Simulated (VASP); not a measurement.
## Ag: surface energy and work function by face

How do surface energy, work function and relaxation of Ag depend on the face?

Calculated with VASP 6.6.1; PBE; plane waves and PAW (Ag).

### Step 1. Starting point

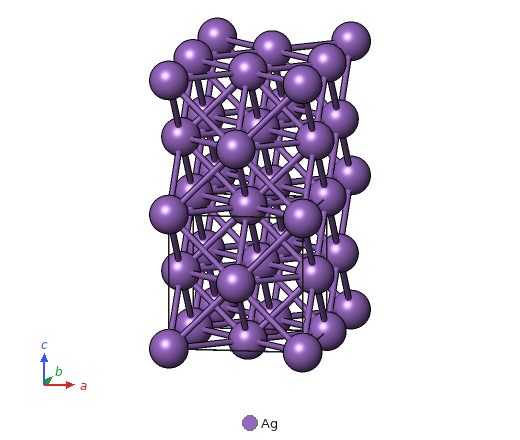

Start, viewed slightly off an axis; silver purple. 1×2×2 cells are drawn. This picture shows the conventional cell, with its axes. Some periodic images of atoms are drawn too.

Coordinates:

```xyz
1
Lattice="0.0000 2.0450 2.0450 2.0450 0.0000 2.0450 2.0450 2.0450 0.0000" Properties=species:S:1:pos:R:3 pbc="T T T"
Ag    0.0000    0.0000    0.0000
```

### Step 2. The bulk reference, job relaxation, k-mesh 16×16×16

The bulk crystal is relaxed first, so that the slabs are cut at this functional's lattice.

INCAR

```
SYSTEM = Ag
PREC = Accurate
ENCUT = 420
EDIFF = 1E-06
NELM = 120
ISMEAR = 1
SIGMA = 0.15
LREAL = .FALSE.
ALGO = Normal
GGA = PE
NBANDS = 11
LASPH = .TRUE.
LORBIT = 11
LWAVE = .FALSE.
LCHARG = .FALSE.
KPAR = 4
IBRION = 2
NSW = 30
ISIF = 3
EDIFFG = -0.01
POTIM = 0.4
```

POSCAR

```
Ag
1.0
    0.0000000000      2.0450000000      2.0450000000
    2.0450000000      0.0000000000      2.0450000000
    2.0450000000      2.0450000000      0.0000000000
Ag
1
Direct
    0.0000000000      0.0000000000      0.0000000000
```

KPOINTS

```
Automatic mesh
0
Gamma
16 16 16
0 0 0
```

Potentials, in the order of the species: Ag (PBE family, release 64).

Command:

```sh
> mpirun -np 4 vasp_std
```

What it wrote:

```text
[banner, memory and clock lines left out]
running    4 mpi-ranks, on    1 nodes
 distrk:  each k-point on    1 cores,    4 groups
 distr:  one band on    1 cores,    1 groups

 POSCAR found type information on POSCAR Ag
 POSCAR found :  1 types and       1 ions
 LDA part: xc-table for (Slater+PW92), standard interpolation
 POSCAR, INCAR and KPOINTS ok, starting setup
 FFT: planning ... GRIDC
 FFT: planning ... GRID_SOFT
 FFT: planning ... GRID
 WAVECAR not read
 entering main loop
       N       E                     dE             d eps       ncg     rms          rms(c)
DAV:   1     0.426281240589E+02    0.42628E+02   -0.49657E+03  3334   0.755E+02
DAV:   2    -0.238400083960E+01   -0.45012E+02   -0.42604E+02  3517   0.178E+02
DAV:   3    -0.296273745723E+01   -0.57874E+00   -0.57853E+00  3597   0.219E+01
DAV:   4    -0.296438064293E+01   -0.16432E-02   -0.16431E-02  3490   0.123E+00
DAV:   5    -0.296439408996E+01   -0.13447E-04   -0.13447E-04  3606   0.999E-02    0.519E+00
DAV:   6    -0.272107860005E+01    0.24332E+00   -0.10083E+00  3391   0.950E+00    0.336E+00
DAV:   7    -0.271279035326E+01    0.82882E-02   -0.10014E-02  3562   0.968E-01    0.189E+00
DAV:   8    -0.270987339474E+01    0.29170E-02   -0.68313E-04  3467   0.205E-01    0.843E-02
DAV:   9    -0.270988226195E+01   -0.88672E-05   -0.92192E-06  3593   0.251E-02    0.216E-02
DAV:  10    -0.270988765633E+01   -0.53944E-05   -0.40066E-06  3491   0.201E-02    0.581E-03
DAV:  11    -0.270988729739E+01    0.35894E-06   -0.98542E-08  1826   0.290E-03
   1 F= -.27098873E+01 E0= -.27097332E+01  d E =-.270989E+01
 curvature:   0.00 expect dE= 0.000E+00 dE for cont linesearch  0.000E+00
 trial: gam= 0.00000 g(F)=  0.235E-64 g(S)=  0.217E-01 ort = 0.000E+00 (trialstep = 0.100E+01)
 search vector abs. value=  0.217E-01
 bond charge predicted
       N       E                     dE             d eps       ncg     rms          rms(c)
DAV:   1    -0.308978795300E+01   -0.37990E+00   -0.62583E+00  3328   0.271E+01    0.419E+00
DAV:   2    -0.273020742947E+01    0.35958E+00   -0.12969E+00  3298   0.108E+01    0.144E+00
DAV:   3    -0.271979740270E+01    0.10410E-01   -0.26693E-02  3646   0.147E+00    0.100E+00
DAV:   4    -0.271739672883E+01    0.24007E-02   -0.26768E-03  3346   0.437E-01    0.647E-02
DAV:   5    -0.271737799456E+01    0.18734E-04   -0.23941E-04  3564   0.122E-01    0.185E-02
DAV:   6    -0.271738187080E+01   -0.38762E-05   -0.54147E-06  3426   0.228E-02    0.212E-03
DAV:   7    -0.271738184302E+01    0.27782E-07   -0.22793E-07  1847   0.414E-03
   2 F= -.27173818E+01 E0= -.27172659E+01  d E =-.749455E-02
[...]
3 F= -.27180252E+01 E0= -.27178893E+01  d E =-.813791E-02
 curvature:  -0.39 expect dE=-0.454E-05 dE for cont linesearch -0.454E-05
 ZBRENT: interpolating
 opt :   0.7548  next Energy=    -2.718030 (dE=-0.814E-02)
 bond charge predicted
       N       E                     dE             d eps       ncg     rms          rms(c)
DAV:   1    -0.271813637457E+01   -0.11103E-03   -0.18673E-03  3355   0.461E-01    0.704E-02
DAV:   2    -0.271802152119E+01    0.11485E-03   -0.46034E-04  3325   0.200E-01    0.216E-02
DAV:   3    -0.271802021304E+01    0.13082E-05   -0.42061E-06  3361   0.180E-02    0.145E-02
DAV:   4    -0.271802076672E+01   -0.55369E-06   -0.86406E-07  3363   0.682E-03
   4 F= -.27180208E+01 E0= -.27178837E+01  d E =-.813347E-02
 curvature:  -0.38 expect dE=-0.338E-05 dE for cont linesearch -0.338E-05
 trial: gam=-0.01991 g(F)=  0.897E-69 g(S)=  0.896E-05 ort = 0.441E-03 (trialstep = 0.951E+00)
 search vector abs. value=  0.380E-08
 reached required accuracy - stopping structural energy minimisation
```

Elapsed: 6.6 s, on 4 MPI ranks of Intel Xeon 6975P-C (Granite Rapids), shared host; peak memory 0.54 GiB; 24 s of CPU time.

Lines that name or quote the potential files are left out of all logs, and their timing lines are given in words.

Parts of OUTCAR (step 2):

```text
ion  position               nearest neighbor table
   1  0.000  0.000  0.000-

  LATTYP: Found a face centered cubic cell.
 ALAT       =     4.0900000000

 Subroutine GETGRP returns: Found 48 space group operations
 (whereof 48 operations were pure point group operations)

The static configuration has the point symmetry O_h .

 Found    145 irreducible k-points:

   k-points           NKPTS =    145   k-points in BZ     NKDIM =    145   number of bands    NBANDS=     11

   dimension x,y,z NGX =    20 NGY =   20 NGZ =   20
   dimension x,y,z NGXF=    40 NGYF=   40 NGZF=   40

   ENCUT  =  420.0 eV  30.87 Ry    5.56 a.u.   4.83  4.83  4.83*2*pi/ulx,y,z

   NELECT =      11.0000    total number of electrons

 k-points in reciprocal lattice and weights: Automatic mesh
   0.00000000  0.00000000  0.00000000       0.000
   0.06250000  0.00000000  0.00000000       0.002
   0.12500000  0.00000000  0.00000000       0.002
   0.18750000  0.00000000  0.00000000       0.002
   0.25000000  0.00000000  0.00000000       0.002
   0.31250000  0.00000000  0.00000000       0.002
   0.37500000  0.00000000  0.00000000       0.002
   0.43750000  0.00000000  0.00000000       0.002
   0.50000000  0.00000000  0.00000000       0.001
[...]
-0.31250000  0.50000000  0.18750000       0.003
  -0.25000000  0.50000000  0.25000000       0.001

 average (electrostatic) potential at core
       1 -71.2190

 E-fermi :   7.8295

 k-point     1 :       0.0000    0.0000    0.0000
  band No.  band energies     occupation
    ...
      2       3.2146      2.00000
      3       3.2146      2.00000
      4       3.2146      2.00000
      5       4.1762      2.00000
      6       4.1762      2.00000
      7      23.8075      0.00000
      8      27.1440      0.00000
      9      27.1440      0.00000
     10      27.1440      0.00000
     11      31.8526      0.00000

 k-point     2 :       0.0625    0.0000    0.0000
  band No.  band energies     occupation
    ...
      2       3.1888      2.00000
      3       3.2463      2.00000
      4       3.2463      2.00000
      5       4.1644      2.00000
      6       4.1644      2.00000
      7      23.8089      0.00000
      8      26.1235      0.00000
      9      27.1771      0.00000
     10      27.1771      0.00000
     11      31.7929      0.00000

 k-point     3 :       0.1250    0.0000    0.0000
  band No.  band energies     occupation
    ...
      2       3.1351      2.00000
      3       3.3250      2.00000
      4       3.3250      2.00000
      5       4.1452      2.00000
      6       4.1452      2.00000
      7      23.1696      0.00000
      8      24.8088      0.00000
      9      27.2415      0.00000
     10      27.2415      0.00000
     11      30.8435      0.00000

  Total        0.0087994      0.0087994      0.0087994      0.0000000      0.0000000     -0.0000000
  in kB        0.7938234      0.7938234      0.7938234      0.0000000      0.0000000     -0.0000000
  external PRESSURE =       0.7938234 kB  Pullay stress =       0.0000000 kB

  energy-cutoff  :      420.00
  volume of cell :       17.76
      direct lattice vectors                 reciprocal lattice vectors
    -0.000000000  2.070790442  2.070790442    -0.241453693  0.241453693  0.241453693
     2.070790442 -0.000000000  2.070790442     0.241453693 -0.241453693  0.241453693
     2.070790442  2.070790442 -0.000000000     0.241453693  0.241453693 -0.241453693

 POSITION                                       TOTAL-FORCE (eV/Angst)
 -----------------------------------------------------------------------------------
      0.00000      0.00000      0.00000         0.000000      0.000000      0.000000
 -----------------------------------------------------------------------------------
    total drift:                                0.000000      0.000000      0.000000

  FREE ENERGIE OF THE ION-ELECTRON SYSTEM (eV)
  ---------------------------------------------------
  free  energy   TOTEN  =        -2.7180207667 eV

  energy  without entropy=       -2.7176096909  energy(sigma->0) =       -2.71788374

 reached required accuracy - stopping structural energy minimisation

 total charge
# of ion       s       p       d       tot
------------------------------------------
    1        0.409   0.274   9.158   9.840

[... 3 further parts left out ...]
```

CONTCAR:

```
Ag
   1.00000000000000
    -0.0000000000000000    2.0707904419663210    2.0707904419663210
     2.0707904419663210   -0.0000000000000000    2.0707904419663210
     2.0707904419663210    2.0707904419663210   -0.0000000000000000
  Ag
     1
Direct
     0.0000000000000000    0.0000000000000000    0.0000000000000000
```

This run has no spin polarisation. Its electron count is odd, so without a moment it is a metal by construction. The run keeps the 48 symmetry operations of its start, so it cannot find a distortion of lower symmetry.

The steps of the relaxation:

| step | energy less that of the first step (eV) | largest force (eV/Å) | pressure (GPa) | volume (Å³) |
| --- | --- | --- | --- | --- |
| 1 | 0.0000 | 0.0000 | 4.05 | 17.10 |
| 2 | -0.0075 | 0.0000 | -1.02 | 17.98 |
| 3 | -0.0081 | 0.0000 | -0.09 | 17.78 |
| 4 | -0.0081 | 0.0000 | 0.08 | 17.76 |

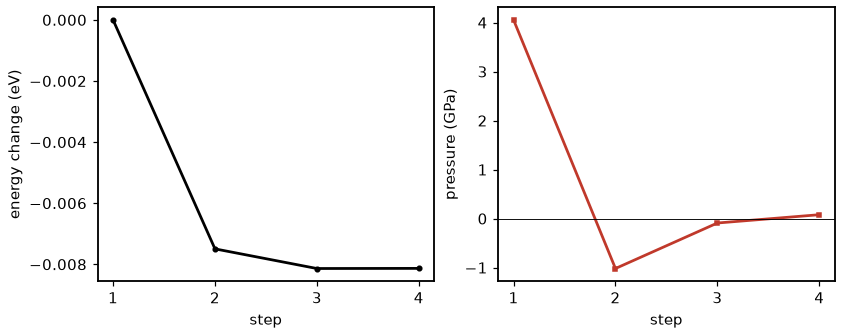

Energy and pressure along the relaxation.

| conventional cell, symmetrised | before | after | change |
| --- | --- | --- | --- |
| a (Å) | 4.090 | 4.142 | +1.3 % |
| b (Å) | 4.090 | 4.142 | +1.3 % |
| c (Å) | 4.090 | 4.142 | +1.3 % |
| volume (Å³/atom) | 17.10 | 17.76 | +3.8 % |

Final coordinates:

```cif
data_structure
_symmetry_space_group_name_H-M 'P 1'
_symmetry_Int_Tables_number 1
_cell_length_a 2.9285
_cell_length_b 2.9285
_cell_length_c 2.9285
_cell_angle_alpha 60.000
_cell_angle_beta 60.000
_cell_angle_gamma 60.000
_cell_volume 17.76
loop_
_atom_site_label
_atom_site_type_symbol
_atom_site_fract_x
_atom_site_fract_y
_atom_site_fract_z
_atom_site_occupancy
Ag1 Ag 0.00000 0.00000 0.00000 1
```

Numbers from this step:

- electronic cycles: 27
- electrons: 11
- free energy (TOTEN): -2.718 eV
- energy at zero smearing: -2.718 eV
- Fermi energy: 7.830 eV
- metallic: yes

The run ended after 4 ionic steps, 0.008 eV below its first step, once forces and stress met EDIFFG = -0.01.

Energy at zero smearing: -2.71788 eV.

### Step 3. The bulk reference, job self-consistent run, k-mesh 19×19×19

INCAR

```
SYSTEM = Ag
PREC = Normal
ENCUT = 320
EDIFF = 1E-06
NELM = 120
ISMEAR = 1
SIGMA = 0.15
LREAL = .FALSE.
ALGO = Fast
GGA = PE
NBANDS = 11
LASPH = .TRUE.
LORBIT = 11
LWAVE = .FALSE.
LCHARG = .FALSE.
KPAR = 4
```

POSCAR

```
Ag
1.0
    0.0000000000      2.0707904420      2.0707904420
    2.0707904420      0.0000000000      2.0707904420
    2.0707904420      2.0707904420      0.0000000000
Ag
1
Direct
    0.0000000000      0.0000000000      0.0000000000
```

KPOINTS

```
Automatic mesh
0
Gamma
19 19 19
0 0 0
```

Command:

```sh
> mpirun -np 4 vasp_std
```

What it wrote:

```text
[... set-up lines as in an earlier step ...]
 entering main loop
       N       E                     dE             d eps       ncg     rms          rms(c)
DAV:   1     0.316527009585E+02    0.31653E+02   -0.41862E+03  5371   0.592E+02
DAV:   2    -0.258036812821E+01   -0.34233E+02   -0.32598E+02  5467   0.150E+02
DAV:   3    -0.296016403733E+01   -0.37980E+00   -0.37954E+00  5515   0.169E+01
DAV:   4    -0.296121900028E+01   -0.10550E-02   -0.10549E-02  5278   0.914E-01
DAV:   5    -0.296122763216E+01   -0.86319E-05   -0.86310E-05  5508   0.738E-02    0.470E+00
RMM:   6    -0.272919058725E+01    0.23204E+00   -0.42207E-01  4863   0.624E+00    0.311E+00
RMM:   7    -0.272265131856E+01    0.65393E-02   -0.71428E-03  5279   0.101E+00    0.182E+00
RMM:   8    -0.271997072262E+01    0.26806E-02   -0.51542E-04  5239   0.202E-01    0.162E-01
RMM:   9    -0.271996134020E+01    0.93824E-05   -0.84209E-05  5590   0.816E-02    0.600E-02
RMM:  10    -0.271996326731E+01   -0.19271E-05   -0.14512E-05  5295   0.308E-02    0.176E-02
RMM:  11    -0.271996424663E+01   -0.97933E-06   -0.37850E-06  4513   0.132E-02
   1 F= -.27199642E+01 E0= -.27197590E+01  d E =-.615801E-03
```

Run time: 2 s. Hardware: 4 MPI ranks; peak memory 0.42 GiB; 5.7 s of CPU time.

OUTCAR, selected parts (step 3):

```text
  LATTYP: Found a face centered cubic cell.
 ALAT       =     4.1415808840

The static configuration has the point symmetry O_h .

 Found    220 irreducible k-points:

   k-points           NKPTS =    220   k-points in BZ     NKDIM =    220   number of bands    NBANDS=     11

   dimension x,y,z NGX =    14 NGY =   14 NGZ =   14
   dimension x,y,z NGXF=    28 NGYF=   28 NGZF=   28

   ENCUT  =  320.0 eV  23.52 Ry    4.85 a.u.   4.27  4.27  4.27*2*pi/ulx,y,z

   NELECT =      11.0000    total number of electrons

 E-fermi :   7.9434

 k-point     1 :       0.0000    0.0000    0.0000
  band No.  band energies     occupation
    ...
      2       3.2205      2.00000
      3       3.2205      2.00000
      4       3.2205      2.00000
      5       4.1833      2.00000
      6       4.1833      2.00000
      7      23.8099      0.00000
      8      27.1432      0.00000
      9      27.1432      0.00000
     10      27.1432      0.00000
     11      31.8548      0.00000

 k-point     2 :       0.0526    0.0000    0.0000
  band No.  band energies     occupation
    ...
      2       3.2023      2.00000
      3       3.2435      2.00000
      4       3.2435      2.00000
      5       4.1749      2.00000
      6       4.1749      2.00000
      7      23.8180      0.00000
      8      26.3756      0.00000
      9      27.1677      0.00000
     10      27.1677      0.00000
     11      31.9065      0.00000

  Total       -0.0201778     -0.0201778     -0.0201778     -0.0000000      0.0000000      0.0000000
  in kB       -1.8203110     -1.8203110     -1.8203110     -0.0000000      0.0000000      0.0000000
  external PRESSURE =      -1.8203110 kB  Pullay stress =       0.0000000 kB

  energy-cutoff  :      320.00
  volume of cell :       17.76
      direct lattice vectors                 reciprocal lattice vectors
     0.000000000  2.070790442  2.070790442    -0.241453693  0.241453693  0.241453693
     2.070790442  0.000000000  2.070790442     0.241453693 -0.241453693  0.241453693
     2.070790442  2.070790442  0.000000000     0.241453693  0.241453693 -0.241453693

 POSITION                                       TOTAL-FORCE (eV/Angst)
 -----------------------------------------------------------------------------------
      0.00000      0.00000      0.00000         0.000000      0.000000     -0.000000
 -----------------------------------------------------------------------------------
    total drift:                               -0.000000     -0.000000     -0.000000

  FREE ENERGIE OF THE ION-ELECTRON SYSTEM (eV)
  ---------------------------------------------------
  free  energy   TOTEN  =        -2.7199642466 eV

  energy  without entropy=       -2.7193484454  energy(sigma->0) =       -2.71975898

 total charge
# of ion       s       p       d       tot
------------------------------------------
    1        0.410   0.274   9.149   9.833

[... 2 parts as in an earlier step ...]

[... 6 further parts left out ...]
```

Numbers from this step:

```yaml
electronic_cycles: 11
free_energy_toten: -2.720 eV
energy_at_zero_smearing: -2.720 eV
fermi_energy: 7.943 eV
```

Energy at zero smearing: -2.71976 eV.

The run ends at a pressure of -0.18 GPa.

[end of part 1 of 4]

[Lines on the potential files, build, host, timing and source positions are cut from VASP's logs without a mark.]

[Logs are printed without paths, hosts, clocks, repeated set-up lines and the standing remarks that a program may print on its own settings, such as how far it seeks lower states.]

[Hosts, paths, dates, database ids (printed as entryN), source tags and the programs' standing remarks are cut or masked in the printed files.]

[Runs that stopped without an error message from VASP are left out.]

[In band tables of VASP the shares of atoms and orbitals are scaled to a sum of 1 inside the atoms' spheres.]
